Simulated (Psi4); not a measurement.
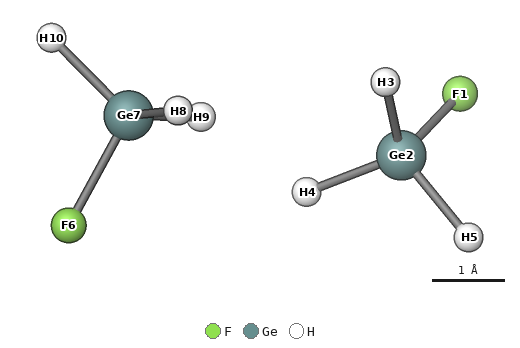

*The structure as given in the input (ball-and-stick view, seen at a tilt; atoms are numbered from 1 in the order of the input). Sticks mark near contacts.*

Bond lengths as drawn: F–Ge 1.74 Å and Ge–H 1.53 Å.

**Ge2H6F2: interaction calculation (part 1 of 2)**

System: Ge2H6F2, SMILES [F][GeH3].[F][GeH3].
Method: HF/def2-SVP, RHF (Psi4 1.11).

Input (f2ge2h6.py):
```python
import psi4

psi4.set_memory('1600 MB')
psi4.set_num_threads(1)
psi4.core.set_output_file('psi4.out', False)

m = psi4.geometry("""
0 1
F     -1.056500     0.489040     1.170460
Ge     0.058200    -0.026860    -0.064540
H      1.321000    -0.497260     0.666860
H     -0.637800    -1.163260    -0.822940
H      0.315100     1.198340    -0.949840
--
0 1
F      0.775460    -4.172620    -2.427280
Ge     1.077710    -3.797250    -0.753460
H      2.455310    -3.125750    -0.706500
H     -0.049330    -2.854610    -0.315020
H      1.050580    -5.133570    -0.002220
symmetry c1
no_reorient
no_com
""")

E = psi4.energy("scf/def2-SVP", bsse_type='cp')
print('E =', round(E, 9))
for k, v in sorted(psi4.core.scalar_variables().items()):
    print(f'{k:45s} {v:18.10f}')
```

Machine: 1 thread of INTEL XEON PLATINUM @ 2.30GHz (Emerald Rapids), 24 GiB of memory available, shared host.

Launch command:
```bash
python f2ge2h6.py
```

The program's output:
```
Psi4 1.11 release

   => Loading Basis Set <=

    Name: DEF2-SVP
    Role: ORBITAL
    Keyword: BASIS

         ---------------------------------------------------------
                                   SCF
                              RHF Reference
                        1 Threads,   1525 MiB Core
         ---------------------------------------------------------

  ==> Geometry <==

    Molecular point group: c1
    Full point group: C1

    Geometry (in Bohr), charge = 0, multiplicity = 1:

       Center              X                  Y                   Z               Mass
    ------------   -----------------  -----------------  -----------------  -----------------
      Gh(F)          -1.996495651546     0.924151664394     2.211848840803    18.998403162730
      Gh(GE)          0.109982060502    -0.050758043730    -0.121962924137    73.921177761000
      Gh(H)           2.496328211730    -0.939685213145     1.260182764023     1.007825032230
      Gh(H)          -1.205267322817    -2.198242812700    -1.555131217684     1.007825032230
      Gh(H)           0.595452702132     2.264534405181    -1.794937463005     1.007825032230
         F            1.465407021248    -7.885109025608    -4.586894429801    18.998403162730
         GE           2.036576742667    -7.175762529895    -1.423833046487    73.921177761000
         H            4.639863453098    -5.906811436650    -1.335091507636     1.007825032230
         H           -0.093220189769    -5.394431094993    -0.595301524042     1.007825032230
         H            1.985308472883    -9.701041345866    -0.004195191998     1.007825032230

  Running in c1 symmetry.

  Rotational constants: A =      0.21018  B =      0.00990  C =      0.00970 [cm^-1]
  Rotational constants: A =   6300.95744  B =    296.93193  C =    290.81605 [MHz]
  Nuclear repulsion =  126.699020766128285

  Charge       = 0
  Multiplicity = 1
  Electrons    = 44
  Nalpha       = 22
  Nbeta        = 22

  ==> Algorithm <==

  SCF Algorithm Type is DF.
  DIIS enabled.
  MOM disabled.
  Fractional occupation disabled.
  Guess Type is SAD.
  Energy threshold   = 1.00e-06
  Density threshold  = 1.00e-06
  Integral threshold = 1.00e-12

  ==> Primary Basis <==

  Basis Set: DEF2-SVP
    Blend: DEF2-SVP
    Number of shells: 54
    Number of basis functions: 122
    Number of Cartesian functions: 130
    Spherical Harmonics?: true
    Max angular momentum: 2

   => Loading Basis Set <=

    Name: (DEF2-SVP AUX)
    Role: JKFIT
    Keyword: DF_BASIS_SCF

  ==> Integral Setup <==

  DFHelper Memory: AOs need 0.081 GiB; user supplied 1.118 GiB.
  SCF_SUBTYPE=INCORE selected. In-core MEM_DF algorithm will be used.
  Using in-core AOs.

  ==> MemDFJK: Density-Fitted J/K Matrices <==

    J tasked:                   Yes
    K tasked:                   Yes
    wK tasked:                   No
    Memory [MiB]:              1144
    Algorithm:                 Core
    Schwarz Cutoff:           1E-12
    Mask sparsity (%):      17.2131
    Fitting Condition:        1E-10

   => Auxiliary Basis Set <=

  Basis Set: (DEF2-SVP AUX)
    Blend: DEF2-UNIVERSAL-JKFIT
    Number of shells: 206
    Number of basis functions: 794
    Number of Cartesian functions: 1048
    Spherical Harmonics?: true
    Max angular momentum: 5

  Minimum eigenvalue in the overlap matrix is 1.6212241873E-02.
  Reciprocal condition number of the overlap matrix is 3.6729919044E-03.
    Using symmetric orthogonalization.

  ==> Pre-Iterations <==

  SCF Guess: Superposition of Atomic Densities via on-the-fly atomic UHF (no occupation information).

   -------------------------
    Irrep   Nso     Nmo
   -------------------------
     A        122     122
   -------------------------
    Total     122     122
   -------------------------

  ==> Iterations <==

                           Total Energy        Delta E     RMS |[F,P]|

   @DF-RHF iter SAD: -2171.92687461643163   -2.17193e+03   0.00000e+00
   @DF-RHF iter   1: -2175.22151684321761   -3.29464e+00   1.69078e-02 DIIS/ADIIS
   @DF-RHF iter   2: -2175.81703520766905   -5.95518e-01   1.31354e-02 DIIS/ADIIS
   @DF-RHF iter   3: -2176.22609342710894   -4.09058e-01   6.38376e-04 DIIS/ADIIS
   @DF-RHF iter   4: -2176.22873442557284   -2.64100e-03   1.67412e-04 DIIS/ADIIS
   @DF-RHF iter   5: -2176.22893847541172   -2.04050e-04   5.88755e-05 DIIS
   @DF-RHF iter   6: -2176.22897427350244   -3.57981e-05   1.17749e-05 DIIS
   @DF-RHF iter   7: -2176.22897668661426   -2.41311e-06   2.52102e-06 DIIS
   @DF-RHF iter   8: -2176.22897680578808   -1.19174e-07   4.99947e-07 DIIS
  Energy and wave function converged.

  ==> Post-Iterations <==

    Orbital Energies [Eh]
    ---------------------

    Doubly Occupied:

       1A   -405.237119     2A    -52.162522     3A    -46.264218
       4A    -46.263625     5A    -46.263615     6A    -26.242887
       7A     -7.221865     8A     -5.201891     9A     -5.199123
      10A     -5.199113    11A     -1.687824    12A     -1.674622
      13A     -1.674614    14A     -1.669468    15A     -1.669466
      16A     -1.495093    17A     -0.760684    18A     -0.625138
      19A     -0.625000    20A     -0.603554    21A     -0.486651
      22A     -0.486558

    Virtual:

      23A      0.088852    24A      0.118193    25A      0.168361
      26A      0.183154    27A      0.189927    28A      0.206884
      29A      0.222528    30A      0.249326    31A      0.308974
      32A      0.314900    33A      0.329833    34A      0.362184
      35A      0.433314    36A      0.480913    37A      0.527060
      38A      0.555041    39A      0.569315    40A      0.581561
      41A      0.628284    42A      0.638470    43A      0.671573
      44A      0.728734    45A      0.783261    46A      0.835865
      47A      0.863680    48A      0.931747    49A      0.958317
      50A      0.988529    51A      0.994873    52A      1.010627
      53A      1.047140    54A      1.073250    55A      1.086557
      56A      1.094545    57A      1.099665    58A      1.436363
      59A      1.557045    60A      1.564316    61A      1.586890
      62A      1.622894    63A      1.770549    64A      1.779678
      65A      1.811472    66A      1.826907    67A      1.863692
      68A      1.883435    69A      1.969507    70A      2.005396
      71A      2.071625    72A      2.079932    73A      2.149007
      74A      2.168714    75A      2.181575    76A      2.187473
      77A      2.214055    78A      2.218691    79A      2.382916
      80A      2.398917    81A      2.526606    82A      2.712719
      83A      2.718228    84A      2.767280    85A      2.772692
      86A      2.796978    87A      2.965746    88A      3.047440
      89A      3.050325    90A      3.392439    91A      3.427856
      92A      3.451721    93A      3.511582    94A      3.511801
      95A      3.561892    96A      3.564151    97A      3.660790
      98A      3.665415    99A      3.910020   100A      4.283713
     101A      4.912640   102A      4.912789   103A      4.987283
     104A      4.990658   105A      5.249223   106A      7.013592
     107A      7.031526   108A      7.182413   109A      8.715853
     110A      8.732589   111A      8.821522   112A     22.765076
     113A     22.792066   114A     22.912375   115A     22.922698
     116A     22.927124   117A     33.100645   118A     44.122832
     119A    109.165187   120A    109.190408   121A    109.283370
     122A    581.232394

    Final Occupation by Irrep:
              A
    DOCC [    22 ]
    NA   [    22 ]
    NB   [    22 ]

  @DF-RHF Final Energy: -2176.22897680578808

   => Energetics <=

    Nuclear Repulsion Energy =            126.6990207661282852
    One-Electron Energy =               -3288.4269113245395602
    Two-Electron Energy =                 985.4989137526231389
    Total Energy =                      -2176.2289768057880792

Computation Completed

Properties will be evaluated at   0.000000,   0.000000,   0.000000 [a0]

Properties computed using the SCF density matrix

 Multipole Moments:

 ------------------------------------------------------------------------------------
     Multipole            Electronic (a.u.)      Nuclear  (a.u.)        Total (a.u.)
 ------------------------------------------------------------------------------------

 L = 1.  Multiply by 2.5417464519 to convert [e a0] to [Debye]
 Dipole X            :        -84.7224705           84.8910707            0.1686002
 Dipole Y            :        321.8066270         -321.5926661            0.2139610
 Dipole Z            :         89.7187440          -88.7792956            0.9394484
 Magnitude           :                                                    0.9781455

 ------------------------------------------------------------------------------------

	total time  =          1 seconds =       0.02 minutes

    Psi4 run time: 0:00:01.51

    -----------------------------------------------------------------------
                               Psi4 1.11 release

    h
    h
    h

    -----------------------------------------------------------------------

    Memory:     1.5 GiB
    Threads:    1
                ecpint, einsums, f̶o̶r̶t̶e̶, gauxc, gcp, g̶d̶m̶a̶, geometric, g̶p̶u̶_̶d̶f̶c̶c̶,
                i̶n̶t̶e̶g̶r̶a̶t̶o̶r̶x̶x̶, i̶p̶i̶, libefp, m̶d̶i̶, m̶p̶2̶d̶, m̶r̶c̶c̶, ooo,
                o̶p̶e̶n̶f̶e̶r̶m̶i̶o̶n̶p̶s̶i̶4̶, pcmsolver, p̶s̶i̶4̶f̶o̶c̶k̶c̶i̶, p̶s̶i̶x̶a̶s̶,
                p̶y̶e̶i̶n̶s̶u̶m̶s̶, r̶e̶s̶p̶, s̶i̶m̶i̶n̶t̶, s̶n̶s̶m̶p̶2̶,
                v̶2̶r̶d̶m̶_̶c̶a̶s̶s̶c̶f̶

  ==> Geometry <==

    Molecular point group: c1
    Full point group: C1

    Geometry (in Bohr), charge = 0, multiplicity = 1:
```

Run time: the Psi4 run behind this (10 atoms in its input) needed 6.9 s (wall time) on one thread of Intel Xeon Platinum 8581C (Emerald Rapids). The machine was shared with other jobs.
